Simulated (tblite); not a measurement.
## C₇H₁₅N: geometry relaxation

The run: geometry relaxation of C₇H₁₅N, SMILES CNC1CCCCC1. Method and program: GFN2-xTB geometry optimisation, gas phase (tblite 0.8.0).

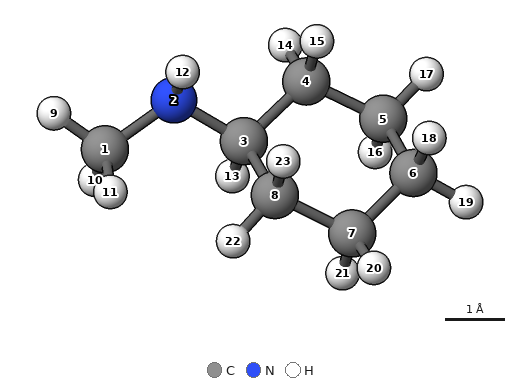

*The input geometry (ball-and-stick view, seen at a tilt; atoms are numbered from 1 in the order of the input).*

Bond lengths as drawn: C–C 1.52 to 1.55 Å, C–H 1.09 to 1.11 Å, C–N 1.45 to 1.46 Å and H–N 1.03 Å.

**Key numbers**

```json
{"quantity": "outcome", "value": "converged"}
{"quantity": "total energy", "value": "−695.8993 eV"}
{"quantity": "hardware", "value": "1 CPU thread, shared host"}
{"quantity": "peak memory", "value": "0.18 GiB"}
```

**The input**
```
{"job": {"xc": "GFN2-xTB", "basis": "xTB", "kind": "relax"}, "charge": 0, "multiplicity": 1}
C      2.985100     0.504200     0.267700
N      1.891900    -0.236600     0.885200
C      0.673800    -0.260600     0.100500
C     -0.263900    -1.326300     0.676500
C     -1.594400    -1.404400    -0.055100
C     -2.294700    -0.047200    -0.095500
C     -1.379800     1.039100    -0.668100
C     -0.040600     1.111300     0.083100
H      3.891000     0.391900     0.868500
H      3.193300     0.124200    -0.728900
H      2.751600     1.574400     0.203800
H      1.703000     0.138300     1.822300
H      0.899700    -0.550600    -0.923100
H      0.227700    -2.317000     0.636500
H     -0.463700    -1.117800     1.747400
H     -1.420700    -1.746400    -1.076700
H     -2.245400    -2.138200     0.418700
H     -2.594400     0.225500     0.924100
H     -3.205300    -0.111400    -0.686000
H     -1.879500     2.009000    -0.601600
H     -1.198200     0.840500    -1.722200
H      0.579100     1.865900    -0.404600
H     -0.220200     1.459100     1.118300
```

The first line tells a small driver script what to run in tblite; the rest is the geometry in Å.

Launched with:
```bash
OMP_NUM_THREADS=1 python <driver script> task.json out
```

**Log**
```
step      E/eV     max force
  0    -695.82641    0.836
  1    -695.85903    0.284
  2    -695.86850    0.220
  3    -695.87656    0.194
  4    -695.88053    0.122
  5    -695.88282    0.125
  6    -695.88502    0.140
  7    -695.88723    0.109
  8    -695.88871    0.086
  9    -695.88961    0.081
 10    -695.89046    0.086
 11    -695.89164    0.091
 12    -695.89305    0.102
 13    -695.89433    0.089
 14    -695.89531    0.063
 15    -695.89618    0.079
 16    -695.89701    0.078
 17    -695.89765    0.058
 18    -695.89802    0.033
 19    -695.89802    0.033
 20    -695.89813    0.026
 21    -695.89834    0.018
 22    -695.89838    0.016
 23    -695.89851    0.018
 24    -695.89855    0.014
 25    -695.89859    0.013
 26    -695.89862    0.011
 27    -695.89866    0.012
 28    -695.89869    0.013
 29    -695.89872    0.015
 30    -695.89875    0.012
 31    -695.89878    0.013
 32    -695.89881    0.012
 33    -695.89883    0.011
 34    -695.89886    0.010
 35    -695.89888    0.011
 36    -695.89891    0.014
 37    -695.89895    0.015
 38    -695.89900    0.017
 39    -695.89904    0.015
 40    -695.89907    0.011
 41    -695.89909    0.011
 42    -695.89911    0.013
 43    -695.89913    0.012
 44    -695.89916    0.011
 45    -695.89917    0.009
 46    -695.89919    0.008
 47    -695.89920    0.008
 48    -695.89921    0.008
 49    -695.89922    0.007
 50    -695.89923    0.010
 51    -695.89924    0.013
 52    -695.89927    0.013
 53    -695.89929    0.009
 54    -695.89930    0.007
 55    -695.89931    0.008
 56    -695.89931    0.007
 57    -695.89932    0.007
 58    -695.89933    0.005
 59    -695.89933    0.004
 60    -695.89933    0.005
 61    -695.89933    0.004
```

**Trajectory as extended XYZ (Å, eV, eV/Å), 10 of the 12 frames kept, from step=0 to step=61**
```
23
Properties=species:S:1:pos:R:3:forces:R:3 step=0 energy=-695.82641
C     2.9851    0.5042    0.2677   -0.1560   0.1630   0.4370
N     1.8919   -0.2366    0.8852    0.4530  -0.1640  -0.0370
C     0.6738   -0.2606    0.1005   -0.5820   0.3540   0.4580
C    -0.2639   -1.3263    0.6765   -0.0020  -0.4170   0.7240
C    -1.5944   -1.4044   -0.0551   -0.0440   0.1660  -0.3670
C    -2.2947   -0.0472   -0.0955    0.1610   0.1300   0.3310
C    -1.3798    1.0391   -0.6681    0.0400  -0.0650   0.2970
C    -0.0406    1.1113    0.0831   -0.4750  -0.0190   0.0370
H     3.8910    0.3919    0.8685   -0.1360  -0.0600   0.0120
H     3.1933    0.1242   -0.7289   -0.1350  -0.0930  -0.0200
H     2.7516    1.5744    0.2038    0.1870   0.1070  -0.1610
H     1.7030    0.1383    1.8223    0.0510  -0.1530  -0.4560
H     0.8997   -0.5506   -0.9231    0.2750   0.0180  -0.1780
H     0.2277   -2.3170    0.6365   -0.0810   0.4630   0.0040
H    -0.4637   -1.1178    1.7474    0.1710   0.0340  -0.4370
H    -1.4207   -1.7464   -1.0767    0.0360   0.0200  -0.1060
H    -2.2454   -2.1382    0.4187   -0.0070  -0.0380   0.1020
H    -2.5944    0.2255    0.9241    0.1050   0.0230  -0.0840
H    -3.2053   -0.1114   -0.6860   -0.0890  -0.0290  -0.1290
H    -1.8795    2.0090   -0.6016   -0.0080  -0.0140   0.0020
H    -1.1982    0.8405   -1.7222    0.0870  -0.0940  -0.1080
H     0.5791    1.8659   -0.4046    0.0960  -0.0670  -0.0050
H    -0.2202    1.4591    1.1183    0.0540  -0.2660  -0.3130
23
Properties=species:S:1:pos:R:3:forces:R:3 step=5 energy=-695.88282
C     2.9781    0.5138    0.2770   -0.0080  -0.0050  -0.0300
N     1.8984   -0.2502    0.8701   -0.0110   0.0970   0.0100
C     0.6544   -0.2547    0.1116    0.0330   0.0170  -0.0360
C    -0.2722   -1.3281    0.6908    0.0440   0.0190   0.0190
C    -1.5954   -1.4009   -0.0649    0.0120   0.0210   0.0090
C    -2.2937   -0.0441   -0.0874   -0.0020   0.0040   0.0070
C    -1.3851    1.0369   -0.6642    0.0210  -0.0080   0.0040
C    -0.0573    1.1076    0.0816    0.0110  -0.0120   0.0380
H     3.8789    0.3853    0.8778   -0.0690  -0.0180   0.0310
H     3.1759    0.1202   -0.7182    0.0070  -0.0170  -0.0680
H     2.7719    1.5905    0.1889    0.0390  -0.0070  -0.0030
H     1.7104    0.1212    1.7965   -0.0030  -0.0810   0.0950
H     0.9156   -0.5393   -0.9122   -0.0010  -0.0170  -0.1050
H     0.2343   -2.2931    0.6400    0.0280   0.0190   0.0310
H    -0.4578   -1.1089    1.7447   -0.0290   0.0440  -0.0060
H    -1.4142   -1.7395   -1.0886    0.0160   0.0550   0.0220
H    -2.2430   -2.1353    0.4194   -0.0080  -0.0150  -0.0400
H    -2.5846    0.2307    0.9296    0.0310  -0.0030   0.0000
H    -3.2025   -0.1114   -0.6885   -0.0390   0.0060   0.0210
H    -1.8826    2.0078   -0.6025   -0.0210  -0.0070  -0.0320
H    -1.1913    0.8291   -1.7185   -0.0030  -0.0480  -0.0190
H     0.5825    1.8500   -0.4017    0.0110  -0.0170  -0.0020
H    -0.2254    1.4395    1.1094   -0.0600  -0.0260   0.0560
23
Properties=species:S:1:pos:R:3:forces:R:3 step=11 energy=-695.89164
C     2.9768    0.5159    0.2716   -0.0010  -0.0220   0.0080
N     1.8950   -0.2403    0.8644   -0.0380  -0.0360  -0.0480
C     0.6528   -0.2504    0.1059    0.0460  -0.0230  -0.0320
C    -0.2688   -1.3221    0.6937   -0.0100   0.0590  -0.0590
C    -1.5905   -1.3964   -0.0644   -0.0170  -0.0190  -0.0280
C    -2.2937   -0.0423   -0.0827   -0.0170  -0.0270   0.0040
C    -1.3861    1.0331   -0.6679   -0.0130  -0.0030  -0.0330
C    -0.0647    1.1076    0.0848    0.0600  -0.0420  -0.0070
H     3.8635    0.3755    0.8871    0.0530  -0.0010  -0.0170
H     3.1736    0.1170   -0.7250    0.0100   0.0100   0.0460
H     2.7901    1.5962    0.1796   -0.0130  -0.0090   0.0080
H     1.7131    0.0896    1.8090    0.0150  -0.0030  -0.0500
H     0.9142   -0.5347   -0.9241   -0.0360   0.0290   0.0780
H     0.2450   -2.2826    0.6559   -0.0030  -0.0250   0.0230
H    -0.4623   -1.0868    1.7405   -0.0130   0.0270   0.0710
H    -1.4027   -1.7191   -1.0904    0.0210   0.0070  -0.0260
H    -2.2402   -2.1389    0.4044    0.0130  -0.0130  -0.0120
H    -2.5735    0.2334    0.9358    0.0070   0.0130   0.0360
H    -3.2100   -0.1092   -0.6747    0.0080  -0.0070   0.0330
H    -1.8865    2.0021   -0.6186   -0.0190   0.0320  -0.0360
H    -1.1895    0.8102   -1.7189    0.0030  -0.0200  -0.0120
H     0.5831    1.8469   -0.3916   -0.0320   0.0490   0.0320
H    -0.2435    1.4223    1.1163   -0.0250   0.0240   0.0200
23
Properties=species:S:1:pos:R:3:forces:R:3 step=22 energy=-695.89838
C     2.9840    0.5082    0.2705   -0.0010  -0.0020  -0.0030
N     1.8978   -0.2518    0.8507    0.0050   0.0060  -0.0010
C     0.6514   -0.2436    0.1027    0.0060  -0.0020   0.0050
C    -0.2721   -1.3091    0.6978   -0.0010   0.0010   0.0070
C    -1.5857   -1.3934   -0.0716   -0.0010  -0.0070  -0.0070
C    -2.2943   -0.0428   -0.0747   -0.0010   0.0010   0.0010
C    -1.3891    1.0266   -0.6768    0.0080   0.0020  -0.0010
C    -0.0729    1.1122    0.0891    0.0060  -0.0010   0.0120
H     3.8726    0.3661    0.8849   -0.0070  -0.0080  -0.0060
H     3.1865    0.1158   -0.7264    0.0030   0.0080  -0.0020
H     2.7945    1.5885    0.1852   -0.0010  -0.0090   0.0030
H     1.7222    0.0619    1.8009    0.0130   0.0080  -0.0020
H     0.8996   -0.5252   -0.9282   -0.0020   0.0060  -0.0050
H     0.2417   -2.2712    0.6835    0.0000   0.0040  -0.0030
H    -0.4745   -1.0562    1.7412   -0.0140   0.0020   0.0080
H    -1.3833   -1.6967   -1.1010    0.0050  -0.0040  -0.0140
H    -2.2287   -2.1517    0.3795   -0.0080  -0.0040   0.0050
H    -2.5520    0.2352    0.9499    0.0030  -0.0020   0.0090
H    -3.2225   -0.1099   -0.6460   -0.0050   0.0030  -0.0040
H    -1.8903    1.9971   -0.6547   -0.0080   0.0010   0.0000
H    -1.1851    0.7814   -1.7216    0.0120  -0.0100  -0.0050
H     0.5667    1.8718   -0.3660   -0.0050  -0.0010  -0.0050
H    -0.2710    1.4140    1.1218   -0.0080   0.0090   0.0090
23
Properties=species:S:1:pos:R:3:forces:R:3 step=27 energy=-695.89866
C     2.9843    0.5074    0.2689    0.0010  -0.0010  -0.0010
N     1.8988   -0.2522    0.8507   -0.0030   0.0070  -0.0030
C     0.6508   -0.2429    0.1048   -0.0020   0.0040   0.0050
C    -0.2737   -1.3088    0.6987    0.0020   0.0010  -0.0020
C    -1.5862   -1.3946   -0.0733    0.0030   0.0010   0.0030
C    -2.2941   -0.0434   -0.0752    0.0000  -0.0020  -0.0010
C    -1.3881    1.0258   -0.6765    0.0010  -0.0010   0.0030
C    -0.0733    1.1131    0.0919    0.0010   0.0010   0.0000
H     3.8723    0.3625    0.8832    0.0050   0.0010  -0.0070
H     3.1875    0.1181   -0.7291   -0.0070  -0.0010  -0.0010
H     2.7943    1.5876    0.1864    0.0070  -0.0020   0.0020
H     1.7273    0.0653    1.8005   -0.0030  -0.0050  -0.0020
H     0.8980   -0.5225   -0.9273   -0.0060   0.0020   0.0100
H     0.2417   -2.2699    0.6837   -0.0030   0.0000   0.0080
H    -0.4798   -1.0563    1.7419    0.0000  -0.0030  -0.0080
H    -1.3824   -1.6979   -1.1029   -0.0030  -0.0010   0.0060
H    -2.2301   -2.1520    0.3790    0.0030  -0.0020  -0.0090
H    -2.5503    0.2334    0.9504    0.0000  -0.0030  -0.0040
H    -3.2227   -0.1082   -0.6463   -0.0010  -0.0010   0.0010
H    -1.8913    1.9954   -0.6558    0.0020  -0.0010  -0.0090
H    -1.1801    0.7786   -1.7204    0.0000   0.0000   0.0040
H     0.5654    1.8715   -0.3666    0.0010   0.0050   0.0110
H    -0.2730    1.4170    1.1240    0.0030   0.0020  -0.0050
23
Properties=species:S:1:pos:R:3:forces:R:3 step=33 energy=-695.89883
C     2.9850    0.5067    0.2670   -0.0020   0.0000   0.0000
N     1.8991   -0.2507    0.8506   -0.0020  -0.0090   0.0050
C     0.6499   -0.2410    0.1076   -0.0050  -0.0010  -0.0020
C    -0.2746   -1.3083    0.6996   -0.0040   0.0000   0.0030
C    -1.5859   -1.3955   -0.0745    0.0000   0.0010  -0.0010
C    -2.2939   -0.0442   -0.0759    0.0020  -0.0010   0.0000
C    -1.3871    1.0252   -0.6762   -0.0040  -0.0010  -0.0020
C    -0.0739    1.1152    0.0947   -0.0060   0.0020  -0.0010
H     3.8751    0.3592    0.8776    0.0030  -0.0070  -0.0020
H     3.1837    0.1188   -0.7322   -0.0060  -0.0020  -0.0050
H     2.7981    1.5874    0.1876    0.0010   0.0080  -0.0030
H     1.7294    0.0657    1.8008    0.0000   0.0000   0.0070
H     0.8946   -0.5200   -0.9248    0.0040   0.0000  -0.0050
H     0.2412   -2.2693    0.6873    0.0040   0.0020  -0.0020
H    -0.4841   -1.0568    1.7421    0.0010   0.0060   0.0050
H    -1.3819   -1.6992   -1.1038    0.0080   0.0070  -0.0010
H    -2.2302   -2.1542    0.3752    0.0040   0.0040   0.0030
H    -2.5497    0.2311    0.9502   -0.0010   0.0020  -0.0040
H    -3.2230   -0.1081   -0.6466    0.0070  -0.0010   0.0000
H    -1.8915    1.9943   -0.6609    0.0020   0.0000   0.0020
H    -1.1759    0.7757   -1.7189    0.0020  -0.0010   0.0010
H     0.5653    1.8742   -0.3620    0.0000  -0.0010   0.0000
H    -0.2742    1.4207    1.1260   -0.0070  -0.0070   0.0040
23
Properties=species:S:1:pos:R:3:forces:R:3 step=38 energy=-695.89900
C     2.9842    0.5056    0.2648    0.0010  -0.0020  -0.0010
N     1.8984   -0.2500    0.8522    0.0050   0.0120  -0.0080
C     0.6483   -0.2394    0.1100    0.0110   0.0030   0.0030
C    -0.2756   -1.3072    0.7019    0.0100   0.0060   0.0010
C    -1.5846   -1.3956   -0.0753    0.0040   0.0030   0.0030
C    -2.2932   -0.0450   -0.0768   -0.0030   0.0040  -0.0020
C    -1.3867    1.0247   -0.6768    0.0070   0.0010   0.0010
C    -0.0759    1.1166    0.0977    0.0060  -0.0070   0.0040
H     3.8779    0.3527    0.8693   -0.0070  -0.0060  -0.0030
H     3.1753    0.1189   -0.7367   -0.0070   0.0020   0.0050
H     2.8029    1.5882    0.1880   -0.0070  -0.0150   0.0050
H     1.7310    0.0652    1.8036    0.0030   0.0030  -0.0120
H     0.8927   -0.5174   -0.9231    0.0020  -0.0010   0.0080
H     0.2422   -2.2671    0.6903   -0.0020   0.0020   0.0040
H    -0.4873   -1.0542    1.7438    0.0030  -0.0030  -0.0010
H    -1.3769   -1.6965   -1.1048    0.0020  -0.0020   0.0030
H    -2.2286   -2.1552    0.3727   -0.0020  -0.0010  -0.0040
H    -2.5500    0.2303    0.9488   -0.0030   0.0030   0.0010
H    -3.2212   -0.1093   -0.6483   -0.0080  -0.0020  -0.0070
H    -1.8916    1.9935   -0.6652   -0.0020  -0.0020   0.0010
H    -1.1713    0.7721   -1.7179   -0.0040   0.0050  -0.0040
H     0.5646    1.8762   -0.3566   -0.0070  -0.0020   0.0040
H    -0.2793    1.4198    1.1292   -0.0040  -0.0020  -0.0020
23
Properties=species:S:1:pos:R:3:forces:R:3 step=49 energy=-695.89922
C     2.9839    0.5024    0.2606    0.0040   0.0030  -0.0010
N     1.8990   -0.2492    0.8534    0.0030   0.0020   0.0000
C     0.6480   -0.2376    0.1140    0.0020   0.0010   0.0000
C    -0.2754   -1.3051    0.7062    0.0010   0.0010   0.0000
C    -1.5820   -1.3951   -0.0752    0.0000   0.0020   0.0010
C    -2.2932   -0.0456   -0.0803   -0.0020   0.0000   0.0000
C    -1.3858    1.0246   -0.6780    0.0000  -0.0010   0.0000
C    -0.0782    1.1172    0.1023   -0.0010   0.0010   0.0020
H     3.8817    0.3407    0.8561    0.0020  -0.0020   0.0020
H     3.1631    0.1206   -0.7446   -0.0010  -0.0010  -0.0020
H     2.8064    1.5856    0.1922    0.0020   0.0050  -0.0010
H     1.7359    0.0699    1.8040   -0.0030   0.0000   0.0000
H     0.8919   -0.5155   -0.9191   -0.0030  -0.0020  -0.0010
H     0.2429   -2.2647    0.6974   -0.0010  -0.0010   0.0000
H    -0.4886   -1.0511    1.7473   -0.0040   0.0000   0.0000
H    -1.3689   -1.6948   -1.1039   -0.0020  -0.0040   0.0020
H    -2.2266   -2.1566    0.3688   -0.0010   0.0030   0.0010
H    -2.5540    0.2312    0.9439   -0.0010  -0.0020   0.0020
H    -3.2199   -0.1122   -0.6543    0.0010  -0.0020  -0.0070
H    -1.8917    1.9930   -0.6688    0.0000  -0.0020   0.0040
H    -1.1670    0.7721   -1.7184    0.0010   0.0030  -0.0010
H     0.5616    1.8806   -0.3461    0.0030  -0.0030  -0.0020
H    -0.2881    1.4167    1.1334    0.0000  -0.0010   0.0040
23
Properties=species:S:1:pos:R:3:forces:R:3 step=55 energy=-695.89931
C     2.9853    0.5023    0.2583   -0.0030  -0.0010  -0.0010
N     1.9000   -0.2476    0.8536   -0.0010   0.0020  -0.0020
C     0.6478   -0.2375    0.1157    0.0010   0.0000   0.0000
C    -0.2759   -1.3046    0.7085    0.0020   0.0010   0.0000
C    -1.5814   -1.3954   -0.0745    0.0010  -0.0010  -0.0020
C    -2.2934   -0.0465   -0.0835    0.0000   0.0010  -0.0020
C    -1.3854    1.0252   -0.6776    0.0020   0.0020   0.0010
C    -0.0791    1.1169    0.1048    0.0020  -0.0020   0.0000
H     3.8854    0.3354    0.8494   -0.0080   0.0020   0.0010
H     3.1594    0.1225   -0.7487   -0.0030   0.0010   0.0010
H     2.8111    1.5865    0.1935    0.0040  -0.0040  -0.0010
H     1.7371    0.0740    1.8034    0.0030  -0.0020  -0.0010
H     0.8897   -0.5163   -0.9177    0.0020   0.0020   0.0000
H     0.2418   -2.2645    0.7007    0.0020   0.0010   0.0030
H    -0.4911   -1.0497    1.7490    0.0010   0.0000   0.0010
H    -1.3669   -1.6978   -1.1021    0.0000  -0.0030  -0.0030
H    -2.2270   -2.1557    0.3700    0.0000  -0.0010   0.0030
H    -2.5585    0.2301    0.9398   -0.0050  -0.0010  -0.0030
H    -3.2169   -0.1149   -0.6623   -0.0020   0.0010   0.0000
H    -1.8920    1.9932   -0.6659   -0.0010   0.0010   0.0020
H    -1.1653    0.7766   -1.7187    0.0010  -0.0010   0.0020
H     0.5617    1.8808   -0.3415   -0.0010  -0.0010   0.0020
H    -0.2910    1.4140    1.1363    0.0040   0.0020  -0.0010
23
Properties=species:S:1:pos:R:3:forces:R:3 step=61 energy=-695.89933
C     2.9850    0.5021    0.2571    0.0000   0.0000   0.0000
N     1.9001   -0.2470    0.8533   -0.0010  -0.0020   0.0010
C     0.6477   -0.2372    0.1163   -0.0020  -0.0020   0.0000
C    -0.2759   -1.3043    0.7093   -0.0030  -0.0010   0.0000
C    -1.5811   -1.3959   -0.0746    0.0000   0.0000   0.0010
C    -2.2936   -0.0469   -0.0851    0.0000  -0.0020   0.0000
C    -1.3851    1.0257   -0.6771   -0.0010  -0.0010   0.0010
C    -0.0792    1.1170    0.1060    0.0010   0.0000   0.0000
H     3.8852    0.3334    0.8473    0.0030   0.0000   0.0010
H     3.1569    0.1231   -0.7505    0.0010  -0.0020  -0.0020
H     2.8133    1.5866    0.1935   -0.0030   0.0020  -0.0010
H     1.7384    0.0747    1.8032    0.0000  -0.0020   0.0020
H     0.8893   -0.5159   -0.9171    0.0000   0.0010  -0.0010
H     0.2422   -2.2641    0.7029    0.0000   0.0020  -0.0010
H    -0.4918   -1.0489    1.7496    0.0010   0.0020  -0.0010
H    -1.3662   -1.6996   -1.1018   -0.0010   0.0000   0.0020
H    -2.2270   -2.1555    0.3709    0.0020   0.0010  -0.0010
H    -2.5615    0.2293    0.9375   -0.0010  -0.0010  -0.0010
H    -3.2161   -0.1155   -0.6656    0.0020   0.0000  -0.0010
H    -1.8922    1.9934   -0.6644    0.0000   0.0000   0.0000
H    -1.1640    0.7780   -1.7181    0.0000   0.0010   0.0010
H     0.5618    1.8810   -0.3395    0.0000   0.0020  -0.0010
H    -0.2912    1.4137    1.1376    0.0010   0.0010   0.0010
```

Cost: the GFN2-xTB geometry optimisation behind this (23 atoms in its input) took 0.34 s on one thread of AMD EPYC 9R45. The machine was shared, so the time is rough.
